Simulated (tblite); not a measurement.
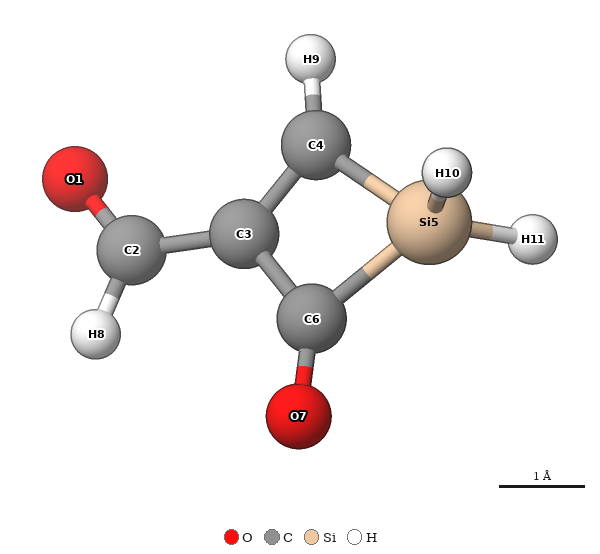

Fig. 1: The structure as given in the input (ball-and-stick view, seen at a tilt; atoms are numbered from 1 in the order of the input). Bond lengths as drawn: C–C 1.35 to 1.48 Å, C–H 1.10 Å, C–O 1.22 to 1.24 Å, C–Si 1.82 to 1.88 Å and H–Si 1.49 Å.

**Geometry relaxation, with input and output: C₄H₄O₂Si (part 1 of 2)**

System: C₄H₄O₂Si.
Method: GFN2-xTB geometry optimisation, gas phase (tblite 0.8.0).

**The program's output**
```
step      E/eV     max force
  0    -553.44551    3.722
  1    -553.58188    3.299
  2    -553.72099    0.880
  3    -553.74731    0.683
  4    -553.79102    0.610
  5    -553.80555    0.513
  6    -553.81955    0.350
  7    -553.83418    0.272
  8    -553.84175    0.203
  9    -553.84626    0.144
 10    -553.84898    0.128
 11    -553.85018    0.081
 12    -553.85098    0.097
 13    -553.85180    0.096
 14    -553.85250    0.074
 15    -553.85293    0.067
 16    -553.85320    0.079
 17    -553.85349    0.085
 18    -553.85381    0.068
 19    -553.85405    0.054
 20    -553.85418    0.030
 21    -553.85424    0.023
 22    -553.85428    0.019
 23    -553.85432    0.019
 24    -553.85437    0.023
 25    -553.85443    0.025
 26    -553.85451    0.032
 27    -553.85460    0.032
 28    -553.85466    0.023
 29    -553.85470    0.017
 30    -553.85472    0.012
 31    -553.85473    0.008
```

**Trajectory as extended XYZ (Å, eV, eV/Å), 32 frames, from step=0 to step=31**
```
11
Properties=species:S:1:pos:R:3:forces:R:3 step=0 energy=-553.44551
O     2.8230   -0.0160    0.9842   -1.7710   0.1390  -1.8100
C     2.0511    0.0525    0.0118    1.9290  -0.2100   2.0940
C     0.6003    0.0057    0.0604    0.5830   0.0860  -0.0330
C    -0.2953   -0.0892    1.0714   -0.0540  -0.1830   1.1480
Si   -1.8010   -0.0409   -0.0524   -3.2400  -0.2080   1.8210
C    -0.3179    0.0817   -1.0960    0.9790   0.2590  -2.7660
O    -0.1985    0.1879   -2.3044    0.8660  -0.0500   0.7730
H     2.4780    0.1468   -0.9922   -0.0910   0.0390  -0.2630
H    -0.1791   -0.1861    2.1581    0.4560   0.1060  -0.6910
H    -2.6089    1.1908    0.1737    0.1850  -0.5100  -0.1880
H    -2.5463   -1.3305   -0.0405    0.1600   0.5320  -0.0880
11
Properties=species:S:1:pos:R:3:forces:R:3 step=1 energy=-553.58188
O     2.7977   -0.0140    0.9584    1.8770  -0.1780   2.7070
C     2.0787    0.0495    0.0417   -1.7780   0.1400  -2.6350
C     0.6086    0.0070    0.0599   -0.3910   0.0130   0.3720
C    -0.2960   -0.0918    1.0878    0.0920   0.0120  -0.9750
Si   -1.8473   -0.0439   -0.0264   -0.4480  -0.0700   0.8490
C    -0.3039    0.0854   -1.1355   -0.6910  -0.2440   2.7750
O    -0.1861    0.1872   -2.2934    1.2720   0.2830  -3.0180
H     2.4767    0.1474   -0.9960   -0.1100   0.0140  -0.0430
H    -0.1726   -0.1846    2.1482    0.5190   0.0330   0.0600
H    -2.6063    1.1835    0.1710   -0.1710  -0.0940  -0.0590
H    -2.5440   -1.3229   -0.0417   -0.1710   0.0930  -0.0340
11
Properties=species:S:1:pos:R:3:forces:R:3 step=2 energy=-553.72099
O     2.8079   -0.0151    0.9758   -0.1020  -0.0020   0.0980
C     2.0699    0.0499    0.0259    0.1240  -0.0340   0.0730
C     0.6073    0.0074    0.0631   -0.3180   0.0270   0.0300
C    -0.2954   -0.0924    1.0834   -0.0990  -0.0220  -0.4590
Si   -1.8633   -0.0453   -0.0120    0.1100  -0.0400   0.5350
C    -0.3065    0.0841   -1.1210   -0.3450   0.0540  -0.6030
O    -0.1716    0.1895   -2.3175    0.7430  -0.0280   0.4700
H     2.4753    0.1477   -0.9974   -0.0630   0.0140  -0.0980
H    -0.1662   -0.1839    2.1462    0.5000   0.0350  -0.0080
H    -2.6071    1.1808    0.1698   -0.2820   0.0840  -0.0150
H    -2.5450   -1.3201   -0.0424   -0.2700  -0.0880  -0.0220
11
Properties=species:S:1:pos:R:3:forces:R:3 step=3 energy=-553.74731
O     2.8081   -0.0153    0.9802   -0.3170   0.0160  -0.2300
C     2.0704    0.0495    0.0244    0.1650  -0.0450   0.3850
C     0.6025    0.0079    0.0641    0.0030   0.0490  -0.3160
C    -0.2967   -0.0928    1.0761   -0.1480  -0.0620   0.1650
Si   -1.8653   -0.0462   -0.0014    0.0460  -0.0260   0.3100
C    -0.3118    0.0847   -1.1274   -0.2910   0.0100  -0.0620
O    -0.1580    0.1896   -2.3151    0.6800   0.0060   0.0600
H     2.4742    0.1479   -0.9991   -0.0500   0.0080  -0.0660
H    -0.1578   -0.1833    2.1456    0.4380   0.0490  -0.2370
H    -2.6113    1.1814    0.1693   -0.2680   0.0650  -0.0020
H    -2.5490   -1.3208   -0.0428   -0.2580  -0.0710  -0.0070
11
Properties=species:S:1:pos:R:3:forces:R:3 step=4 energy=-553.79102
O     2.8017   -0.0155    0.9854   -0.1250  -0.0090  -0.0260
C     2.0738    0.0476    0.0289   -0.3150   0.0260  -0.0770
C     0.5948    0.0103    0.0574    0.0440   0.0110  -0.3060
C    -0.3030   -0.0956    1.0683    0.2320  -0.0460   0.5620
Si   -1.8726   -0.0488    0.0297   -0.1170   0.0120  -0.2440
C    -0.3294    0.0857   -1.1357    0.2240   0.0320  -0.1670
O    -0.1115    0.1905   -2.3167    0.2030  -0.0310   0.3910
H     2.4704    0.1487   -1.0042   -0.0410  -0.0200   0.1210
H    -0.1293   -0.1806    2.1368    0.3130   0.0360  -0.3110
H    -2.6261    1.1834    0.1681   -0.2100  -0.0040   0.0270
H    -2.5633   -1.3229   -0.0439   -0.2080  -0.0070   0.0300
11
Properties=species:S:1:pos:R:3:forces:R:3 step=5 energy=-553.80555
O     2.7985   -0.0158    0.9892   -0.3810   0.0090  -0.3440
C     2.0688    0.0474    0.0273   -0.0770   0.0180   0.1820
C     0.5914    0.0113    0.0506   -0.0920  -0.0300   0.0280
C    -0.3014   -0.0974    1.0726    0.2850   0.0200  -0.0110
Si   -1.8777   -0.0497    0.0390   -0.0280   0.0260  -0.3480
C    -0.3331    0.0866   -1.1419    0.2200  -0.0200   0.4060
O    -0.0887    0.1904   -2.3112    0.1230   0.0110  -0.1170
H     2.4681    0.1487   -1.0043   -0.0250  -0.0230   0.1300
H    -0.1121   -0.1789    2.1287    0.3230   0.0040  -0.0050
H    -2.6357    1.1841    0.1680   -0.1720  -0.0510   0.0350
H    -2.5727   -1.3239   -0.0439   -0.1750   0.0350   0.0440
11
Properties=species:S:1:pos:R:3:forces:R:3 step=6 energy=-553.81955
O     2.7898   -0.0160    0.9873   -0.2010  -0.0080  -0.0690
C     2.0634    0.0475    0.0283   -0.2020   0.0350  -0.1060
C     0.5858    0.0116    0.0468    0.1130  -0.0270   0.0680
C    -0.2952   -0.0984    1.0732   -0.0080   0.0280  -0.0700
Si   -1.8817   -0.0501    0.0417    0.0330   0.0290  -0.3320
C    -0.3330    0.0871   -1.1412    0.2590  -0.0110   0.2350
O    -0.0670    0.1905   -2.3078   -0.0240   0.0040  -0.0420
H     2.4657    0.1483   -1.0024   -0.0300  -0.0190   0.1050
H    -0.0919   -0.1775    2.1228    0.3080  -0.0120   0.1260
H    -2.6468    1.1839    0.1684   -0.1190  -0.1050   0.0340
H    -2.5836   -1.3242   -0.0432   -0.1280   0.0870   0.0510
11
Properties=species:S:1:pos:R:3:forces:R:3 step=7 energy=-553.83418
O     2.7765   -0.0164    0.9843   -0.0610  -0.0160   0.1450
C     2.0523    0.0485    0.0262   -0.0590   0.0230  -0.1910
C     0.5835    0.0114    0.0433    0.0740  -0.0230   0.1830
C    -0.2896   -0.0989    1.0740   -0.1940   0.0270  -0.0820
Si   -1.8841   -0.0497    0.0356    0.0680   0.0220  -0.2080
C    -0.3262    0.0876   -1.1380    0.1630  -0.0110   0.0830
O    -0.0462    0.1903   -2.3016   -0.0920   0.0110  -0.1120
H     2.4625    0.1474   -0.9977   -0.0250  -0.0010  -0.0200
H    -0.0638   -0.1763    2.1193    0.2360  -0.0170   0.1350
H    -2.6613    1.1814    0.1698   -0.0470  -0.1660   0.0200
H    -2.5982   -1.3227   -0.0412   -0.0620   0.1500   0.0460
11
Properties=species:S:1:pos:R:3:forces:R:3 step=8 energy=-553.84175
O     2.7666   -0.0169    0.9837    0.0120  -0.0130   0.1890
C     2.0457    0.0495    0.0229    0.0630  -0.0030  -0.0730
C     0.5832    0.0107    0.0444    0.0110  -0.0080   0.1440
C    -0.2890   -0.0987    1.0748   -0.2020   0.0140   0.0140
Si   -1.8839   -0.0489    0.0266    0.0670   0.0110  -0.0900
C    -0.3185    0.0877   -1.1351    0.0470  -0.0070  -0.0570
O    -0.0371    0.1903   -2.2991   -0.0860   0.0120  -0.1000
H     2.4603    0.1469   -0.9953   -0.0100   0.0140  -0.1170
H    -0.0437   -0.1759    2.1190    0.1420  -0.0110   0.0500
H    -2.6704    1.1768    0.1711   -0.0150  -0.1730   0.0060
H    -2.6076   -1.3189   -0.0391   -0.0280   0.1640   0.0340
11
Properties=species:S:1:pos:R:3:forces:R:3 step=9 energy=-553.84626
O     2.7604   -0.0173    0.9857    0.0420  -0.0050   0.1370
C     2.0435    0.0500    0.0210    0.1000  -0.0210   0.0550
C     0.5830    0.0102    0.0476   -0.0280   0.0060   0.0480
C    -0.2917   -0.0983    1.0764   -0.1020   0.0060   0.0610
Si   -1.8827   -0.0482    0.0188    0.0550   0.0020  -0.0100
C    -0.3128    0.0877   -1.1342   -0.0290  -0.0040  -0.1150
O    -0.0341    0.1905   -2.2994   -0.0570   0.0080  -0.0560
H     2.4590    0.1468   -0.9960   -0.0040   0.0170  -0.1200
H    -0.0298   -0.1759    2.1194    0.0550  -0.0050  -0.0190
H    -2.6759    1.1708    0.1720   -0.0120  -0.1430  -0.0030
H    -2.6135   -1.3135   -0.0372   -0.0210   0.1400   0.0210
11
Properties=species:S:1:pos:R:3:forces:R:3 step=10 energy=-553.84898
O     2.7574   -0.0176    0.9893    0.0470   0.0020   0.0540
C     2.0441    0.0498    0.0212    0.0680  -0.0240   0.1060
C     0.5824    0.0100    0.0504   -0.0220   0.0120  -0.0380
C    -0.2949   -0.0979    1.0783    0.0230   0.0040   0.0450
Si   -1.8810   -0.0478    0.0139    0.0410  -0.0040   0.0310
C    -0.3098    0.0875   -1.1353   -0.0540  -0.0010  -0.0930
O    -0.0336    0.1908   -2.3013   -0.0300   0.0040  -0.0190
H     2.4581    0.1471   -0.9987   -0.0090   0.0090  -0.0410
H    -0.0207   -0.1760    2.1195   -0.0070  -0.0010  -0.0480
H    -2.6793    1.1643    0.1724   -0.0250  -0.0940  -0.0060
H    -2.6174   -1.3075   -0.0356   -0.0300   0.0930   0.0100
11
Properties=species:S:1:pos:R:3:forces:R:3 step=11 energy=-553.85018
O     2.7574   -0.0177    0.9922    0.0360   0.0030   0.0060
C     2.0456    0.0493    0.0228    0.0230  -0.0140   0.0760
C     0.5819    0.0101    0.0512    0.0080   0.0100  -0.0620
C    -0.2961   -0.0976    1.0793    0.0790   0.0060  -0.0020
Si   -1.8795   -0.0477    0.0128    0.0310  -0.0040   0.0350
C    -0.3098    0.0874   -1.1372   -0.0360  -0.0010  -0.0410
O    -0.0340    0.1911   -2.3030   -0.0220   0.0020  -0.0130
H     2.4575    0.1474   -1.0006   -0.0130  -0.0010   0.0370
H    -0.0171   -0.1761    2.1189   -0.0250   0.0000  -0.0360
H    -2.6811    1.1597    0.1725   -0.0380  -0.0560  -0.0040
H    -2.6195   -1.3032   -0.0348   -0.0410   0.0550   0.0060
11
Properties=species:S:1:pos:R:3:forces:R:3 step=12 energy=-553.85098
O     2.7583   -0.0178    0.9945    0.0220   0.0020  -0.0140
C     2.0469    0.0488    0.0249   -0.0070  -0.0020   0.0230
C     0.5818    0.0104    0.0505    0.0350   0.0040  -0.0530
C    -0.2956   -0.0973    1.0794    0.0870   0.0070  -0.0420
Si   -1.8780   -0.0477    0.0131    0.0200  -0.0030   0.0300
C    -0.3106    0.0873   -1.1391   -0.0060   0.0000   0.0040
O    -0.0344    0.1913   -2.3045   -0.0240   0.0010  -0.0190
H     2.4569    0.1475   -1.0010   -0.0080  -0.0070   0.0830
H    -0.0152   -0.1762    2.1180   -0.0240   0.0000  -0.0150
H    -2.6830    1.1559    0.1724   -0.0460  -0.0280  -0.0020
H    -2.6216   -1.2994   -0.0342   -0.0480   0.0250   0.0040
11
Properties=species:S:1:pos:R:3:forces:R:3 step=13 energy=-553.85180
O     2.7595   -0.0178    0.9967    0.0070  -0.0010  -0.0170
C     2.0480    0.0482    0.0273   -0.0210   0.0100  -0.0290
C     0.5824    0.0107    0.0488    0.0520  -0.0020  -0.0280
C    -0.2935   -0.0968    1.0788    0.0610   0.0060  -0.0640
Si   -1.8760   -0.0478    0.0140    0.0050  -0.0010   0.0230
C    -0.3114    0.0872   -1.1412    0.0250   0.0020   0.0370
O    -0.0352    0.1915   -2.3063   -0.0290   0.0000  -0.0250
H     2.4561    0.1475   -0.9997    0.0120  -0.0110   0.0950
H    -0.0133   -0.1762    2.1167   -0.0150   0.0000   0.0040
H    -2.6861    1.1512    0.1724   -0.0480  -0.0020   0.0020
H    -2.6250   -1.2950   -0.0334   -0.0490  -0.0020   0.0040
11
Properties=species:S:1:pos:R:3:forces:R:3 step=14 energy=-553.85250
O     2.7606   -0.0178    0.9983   -0.0050  -0.0030  -0.0060
C     2.0488    0.0478    0.0293   -0.0120   0.0160  -0.0510
C     0.5839    0.0110    0.0467    0.0460  -0.0070  -0.0010
C    -0.2903   -0.0963    1.0775    0.0180   0.0010  -0.0550
Si   -1.8740   -0.0479    0.0150   -0.0110   0.0000   0.0150
C    -0.3115    0.0872   -1.1428    0.0400   0.0040   0.0420
O    -0.0366    0.1917   -2.3082   -0.0300  -0.0010  -0.0220
H     2.4556    0.1473   -0.9969    0.0420  -0.0080   0.0610
H    -0.0117   -0.1763    2.1154   -0.0050   0.0010   0.0100
H    -2.6901    1.1467    0.1724   -0.0420   0.0160   0.0040
H    -2.6293   -1.2908   -0.0326   -0.0420  -0.0200   0.0030
11
Properties=species:S:1:pos:R:3:forces:R:3 step=15 energy=-553.85293
O     2.7611   -0.0179    0.9991   -0.0080  -0.0040   0.0070
C     2.0493    0.0478    0.0300    0.0100   0.0130  -0.0360
C     0.5857    0.0111    0.0452    0.0230  -0.0060   0.0100
C    -0.2879   -0.0960    1.0760   -0.0140  -0.0040  -0.0230
Si   -1.8729   -0.0479    0.0156   -0.0200   0.0000   0.0080
C    -0.3107    0.0873   -1.1434    0.0280   0.0050   0.0230
O    -0.0383    0.1918   -2.3094   -0.0250  -0.0010  -0.0100
H     2.4562    0.1471   -0.9941    0.0660  -0.0030   0.0100
H    -0.0109   -0.1763    2.1146    0.0010   0.0030   0.0020
H    -2.6934    1.1440    0.1724   -0.0320   0.0190   0.0050
H    -2.6328   -1.2884   -0.0320   -0.0310  -0.0220   0.0040
11
Properties=species:S:1:pos:R:3:forces:R:3 step=16 energy=-553.85320
O     2.7611   -0.0180    0.9994   -0.0080  -0.0030   0.0150
C     2.0498    0.0481    0.0299    0.0270   0.0060  -0.0100
C     0.5871    0.0110    0.0444    0.0010  -0.0020   0.0080
C    -0.2866   -0.0959    1.0749   -0.0230  -0.0070   0.0050
Si   -1.8728   -0.0480    0.0161   -0.0210   0.0000   0.0010
C    -0.3098    0.0875   -1.1434    0.0040   0.0040   0.0010
O    -0.0398    0.1918   -2.3101   -0.0170  -0.0020   0.0040
H     2.4579    0.1469   -0.9924    0.0750   0.0020  -0.0260
H    -0.0106   -0.1762    2.1141    0.0030   0.0030  -0.0080
H    -2.6958    1.1429    0.1726   -0.0220   0.0130   0.0060
H    -2.6352   -1.2875   -0.0315   -0.0200  -0.0150   0.0050
11
Properties=species:S:1:pos:R:3:forces:R:3 step=17 energy=-553.85349
O     2.7611   -0.0181    1.0000   -0.0060  -0.0010   0.0170
C     2.0509    0.0485    0.0296    0.0360  -0.0030   0.0150
C     0.5885    0.0109    0.0438   -0.0180   0.0030  -0.0010
C    -0.2858   -0.0960    1.0739   -0.0200  -0.0080   0.0250
Si   -1.8731   -0.0480    0.0166   -0.0190   0.0000  -0.0080
C    -0.3088    0.0877   -1.1432   -0.0250   0.0010  -0.0180
O    -0.0417    0.1918   -2.3108   -0.0070  -0.0020   0.0170
H     2.4612    0.1468   -0.9912    0.0720   0.0060  -0.0440
H    -0.0104   -0.1761    2.1134    0.0030   0.0030  -0.0140
H    -2.6985    1.1423    0.1729   -0.0090   0.0030   0.0050
H    -2.6380   -1.2871   -0.0311   -0.0070  -0.0030   0.0060
11
Properties=species:S:1:pos:R:3:forces:R:3 step=18 energy=-553.85381
O     2.7610   -0.0183    1.0013   -0.0060   0.0020   0.0130
C     2.0528    0.0489    0.0293    0.0310  -0.0110   0.0280
C     0.5899    0.0108    0.0431   -0.0280   0.0080  -0.0120
C    -0.2852   -0.0962    1.0728   -0.0070  -0.0060   0.0310
Si   -1.8739   -0.0480    0.0173   -0.0130   0.0000  -0.0180
C    -0.3082    0.0880   -1.1432   -0.0490  -0.0030  -0.0270
O    -0.0440    0.1917   -2.3115    0.0020  -0.0010   0.0240
H     2.4665    0.1467   -0.9904    0.0550   0.0070  -0.0390
H    -0.0100   -0.1759    2.1125    0.0040   0.0020  -0.0140
H    -2.7020    1.1415    0.1733    0.0050  -0.0080   0.0050
H    -2.6415   -1.2865   -0.0303    0.0070   0.0090   0.0070
```

Timing: the GFN2-xTB geometry optimisation behind this (11 atoms in its input) took 0.13 s of wall time on one thread of Arm Neoverse V2, with a peak memory of 0.18 GiB. The host was shared with other jobs, which can slow a run.
